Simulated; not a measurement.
**Single-point calculation of MoSe2**

System: MoSe2 (slab, 3 atoms in the cell).
Method: DFT, PBEsol, plane waves, PAW, no spin polarisation.

Figures and captions count atoms from 1; the log counts them from 0 in places.

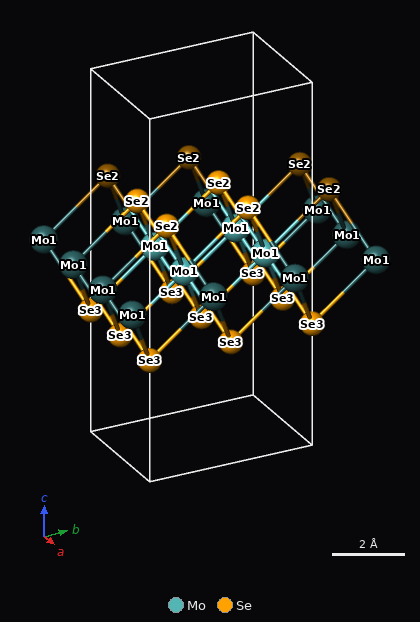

Figure 1. The structure as given in the input (ball-and-stick view of the 2 × 2 repeat of the cell, with the vacuum cut short, seen slightly off an axis; neighbours outside the cell are drawn fainter; atoms are numbered from 1 in the order of the input). An atom can appear more than once, as a periodic image.

## The input
```yaml
crystal:
  lattice:
    - [3.217901366, 0.0, 0.0]
    - [-1.608950683, 2.7867843298, 0.0]
    - [0.0, 0.0, 29.71972696]
  atoms:
    - { symbol: Mo, position: [0.3333333333, 0.6666666667, 0.3028291617] }
    - { symbol: Se, position: [0.6666666667, 0.3333333333, 0.360857926] }
    - { symbol: Se, position: [0.0, 0.0, 0.2448003973] }
  periodic: [true, true, false]
basis:
  ecutwfc: 420
  ecutrho_ratio: 12
kpoints:
  mp_grid: { grid: [12, 12, 1] }
hamiltonian:
  xc: pbesol
scf:
  occupations: { method: gaussian, width: 0.1 }
output:
  forces: true
  eigenvalues: true
  stress: true
```

Command:
```bash
dft run input.yaml --threads 4 --pin off --max-ram 11264MiB --backend cpu --events-out ev --progress --plain --runs-dir out
```

## What the program printed
```
Engine: dft, x86_64-unknown-linux-gnu
Pseudopotentials: kind: paw
Pseudopotential: Mo, paw, valence charge 14, recommended cutoff 420 eV (normal), Mo.paw
Pseudopotential: Se, paw, valence charge 16, recommended cutoff 420 eV (normal), Se.paw
Functional definition: PBEsol
  exchange = pbesol_x
  correlation = pbesol_c
Crystal: 3 atoms, lattice volume = 266.515 Å³
Basis set: ecut = 420 eV, 5283 PW (Γ), exchange–correlation on 80×80×720 points (8 copies of the dense FFT grid, shifted against one another)
Bands: 28, of which v1, the nominal top of the filled ones, is band 23 counted from 1 (22 counted from 0)
Symmetry: 12 space group operations
Space group: P-3m1 (ITA 164), of the structure as read, at distance tolerance 6.4e-5 Å
k-points: 19 of 144
Non-local potential: Mo, projectors of the file, l = 0: 3, l = 1: 2, l = 2: 2, l = 3: 1
Non-local potential: Se, projectors of the file, l = 0: 2, l = 1: 2, l = 2: 3, l = 3: 1
PAW form: soft (Blöchl's): semilocal exchange-correlation on the pseudo side does not see the compensation charge
PAW frozen core: Mo, regenerated for the run's functional, and the local potential with it (the file was generated under x = pbe(κ = 0.804, μ = 0.2195149727645171), c = pbe(β = 0.06672455060314922))
PAW frozen core: Se, regenerated for the run's functional, and the local potential with it (the file was generated under x = pbe(κ = 0.804, μ = 0.2195149727645171), c = pbe(β = 0.06672455060314922))
PAW one-centre angular grid: Mo, 590 points (default); XC on 64 Gauss nodes
PAW one-centre angular grid: Se, 590 points (default); XC on 64 Gauss nodes
Initial density: superposition of atomic densities (neutral atoms: chi_scale 0, normalization atom), corrected by the library's trained network
Initial wavefunctions: pseudopotential atomic-orbital guess
Functional: x = pbesol(κ = 0.804, μ = 0.12345679012345678), c = pbesol(β = 0.046)
SCF iter   1: F=—  HF=-15747.289522 eV  |F-HF|=—  |Δ(HF+E_count)|=         —  Δρ=2.38e-3  dr2=1.90e-2  ethr=1.77e-3  ⟨swp⟩=12.8  Hψ=3576  notcnv=0
preconditioner: auto → LDOS  [insulator: Δε(μ)=0.114 eV  Ē_g=8.433 eV  σ=0.100 eV  W_gap=0.58  n_scr=18 (ndim 8)  ℏωp=9.7 eV  f_vac=0.758  D(μ)=1.30/eV (n_scr^D=8)  ε∞_Penn≈2.3  β→1.0]
SCF iter   2: F=—  HF=-15747.289010 eV  |F-HF|=—  |Δ(HF+E_count)|=   5.12e-4  Δρ=1.29e-3  dr2=6.03e-3  ethr=4.12e-5  ⟨swp⟩=3.5  Hψ=1475  notcnv=0  defer=7
SCF iter   3: F=—  HF=-15747.287652 eV  |F-HF|=—  |Δ(HF+E_count)|=   1.36e-3  Δρ=2.13e-4  dr2=1.21e-4  ethr=1.31e-5  ⟨swp⟩=4.2  Hψ=1318  notcnv=0  defer=7
SCF iter   4: F=—  HF=-15747.287639 eV  |F-HF|=—  |Δ(HF+E_count)|=   1.30e-5  Δρ=4.14e-5  dr2=1.38e-5  ethr=2.63e-7  ⟨swp⟩=3.7  Hψ=1259  notcnv=0  defer=7
SCF iter   5: F=—  HF=-15747.287517 eV  |F-HF|=—  |Δ(HF+E_count)|=   1.22e-4  Δρ=1.04e-5  dr2=2.54e-7  ethr=2.99e-8  ⟨swp⟩=3.5  Hψ=1034  notcnv=0  defer=7
SCF iter   6: F=-15747.287518 eV  HF=-15747.287518 eV  |F-HF|=3.02e-8  |Δ(HF+E_count)|=   3.37e-7  Δρ=3.37e-6  dr2=3.05e-8  ethr=2.17e-10  ⟨swp⟩=17.2  Hψ=3635  notcnv=0
SCF 1 converged in 6 iterations: F = -15747.287518 eV  dr2 = 3.05e-8
  greatest PAW one-centre occupation: 1.000 electrons in one spin orbital (limit 2), on the Se atom at site 2 (counted from 0), in its partial waves of l = 2
```

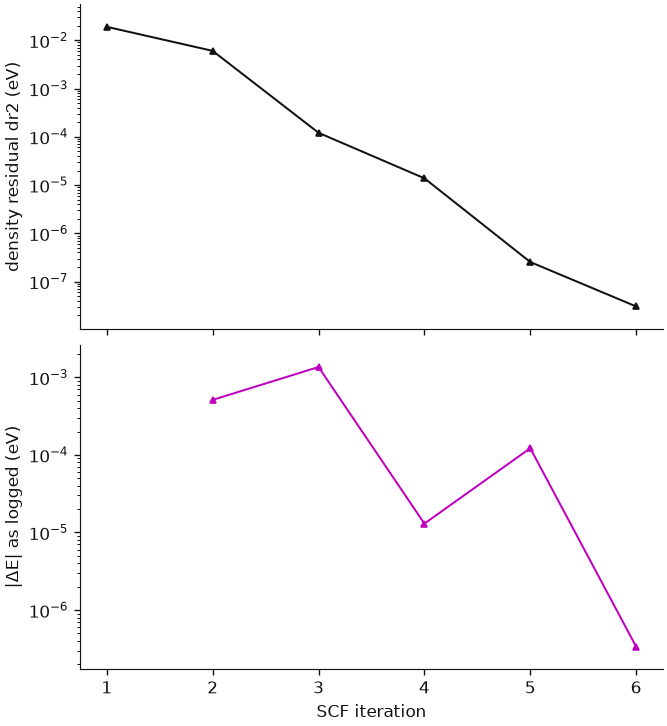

Figure 2. Convergence of the self-consistent field: density residual dr2 and size of the energy change against the SCF iteration. The residual falls at every step.

```
SCF converged after 6 iterations
Free energy (F): -15747.287518 eV
Harris-Foulkes:  -15747.287518 eV  (|F-HF|=3.02e-8)
Internal energy: -15747.280979 eV  (E = F + TS)
E sigma→0 (E₀):  -15747.284248 eV
Entropy (-TS):   -0.006539 eV (-2.180 meV/atom)
Fermi energy:    -4.597145 eV
--- Per-component energies (eV) ---
  E_band       = -1615.986111
  E_kinetic    = 679.849546
  E_local      = -126747.201078  (includes V_loc(G=0)·N_el)
  E_nonlocal   = -1039.325230
  E_hartree    = 62813.419417
  E_xc         = -389.745082
  E_vxc        = -425.518906  (∫ρ·V_xc dr)
  E_paw        = -6880.169380  (= ΣΔE_a)
  E_vpaw       = 289.349808  (= ΣTr[D̂ρ^β])
  E_aug_tail   = 0.000006  (compensation charges beyond the density's cutoff)
  E_ewald      = 55813.664622
  E_core_change = 2.226200  (= ΣΔE_core)
  E_smearing   = -0.006539  (= −TS)
  E_closure    = 0.000000  (closes the sum)
  Σ components = -15747.287518   (vs F -15747.287518, Δ=0.00e0)
--- Forces (eV/Å), atoms counted from 1 ---
  atom   1  Mo     0.00000000     0.00000000     0.00000000
  atom   2  Se     0.00000000    -0.00000000     0.00047804
  atom   3  Se     0.00000000     0.00000000    -0.00047804
  max |Σ_I F_I| component: 4.63e-18 eV/Å
--- 2D stress c σ (N/m, compression-positive) ---
       -0.006542       0.000000       0.000000
        0.000000      -0.006542       0.000000
        0.000000       0.000000       0.000000
  P = ½ c Tr σ = -0.0065 N/m
--- Band table (eV; the first three rows and the last of 19) ---
  k-point 0: bands = ["-66.0750", "-52.8436", "-52.8436", "-52.8433", "-52.8433", "-52.7956", "-52.7956", "-52.7955", "-52.7955", "-52.7769", "-52.7767", "-40.2395", "-40.0622", "-40.0622", "-19.7916", "-18.9276", "-10.9554", "-7.7666", "-7.6340", "-7.6340", "-6.0313", "-5.3203", "-5.3203", "-3.8460", "-3.8460", "-1.1304", "-1.1304", "-0.5824"]
  k-point 1: bands = ["-66.0729", "-52.8435", "-52.8433", "-52.8432", "-52.8429", "-52.7958", "-52.7957", "-52.7956", "-52.7955", "-52.7767", "-52.7765", "-40.2347", "-40.0847", "-40.0673", "-19.6826", "-18.8693", "-10.8096", "-8.3732", "-7.5737", "-7.1787", "-6.0953", "-5.6451", "-5.5564", "-4.0637", "-3.6786", "-1.6885 (-1.6885°)", "-1.2243", "-0.3997"]
  k-point 2: bands = ["-66.0670", "-52.8434", "-52.8434", "-52.8421", "-52.8419", "-52.7963", "-52.7959", "-52.7958", "-52.7956", "-52.7762", "-52.7760", "-40.2215", "-40.1457", "-40.0812", "-19.3691", "-18.7018", "-10.4026", "-9.0215", "-7.4697", "-7.3208", "-6.7082", "-5.9168", "-5.8890", "-4.2477", "-3.4919", "-2.4287", "-1.3615", "0.0248"]
  k-point 18: bands = ["-66.0388", "-52.8408", "-52.8400", "-52.8400", "-52.8398", "-52.7976", "-52.7973", "-52.7973", "-52.7959", "-52.7737", "-52.7737", "-40.2902", "-40.2902", "-40.1580", "-17.4791", "-17.4791", "-10.1065", "-10.1065", "-10.1006", "-8.5593", "-8.3221", "-8.3221", "-4.3224", "-4.3224", "-3.5705", "-1.5847", "-1.5847", "1.3100"]
  ° read free of the cell's end (the report's vacuum.weakly_bound_levels)
```

## Results in brief

```json
{"quantity": "outcome", "value": "converged"}
{"quantity": "electrons treated", "value": "46"}
{"quantity": "free energy", "value": "−15747.2875 eV"}
{"quantity": "Fermi energy", "value": "−4.597 eV"}
{"quantity": "gap on the k-point mesh", "value": "none (metallic)"}
{"quantity": "largest force (length of the vector)", "value": "under 0.001 eV/Å"}
{"quantity": "hardware", "value": "4 threads of Intel Xeon @ 2.90GHz (Ice Lake), 192 GiB of memory available, shared host"}
{"quantity": "wall time", "value": "3.7 s (CPU time 12 s)"}
{"quantity": "peak memory", "value": "1.1 GiB"}
```

Settings chosen away from the usual ones: basis.ecutrho_ratio set to 12.
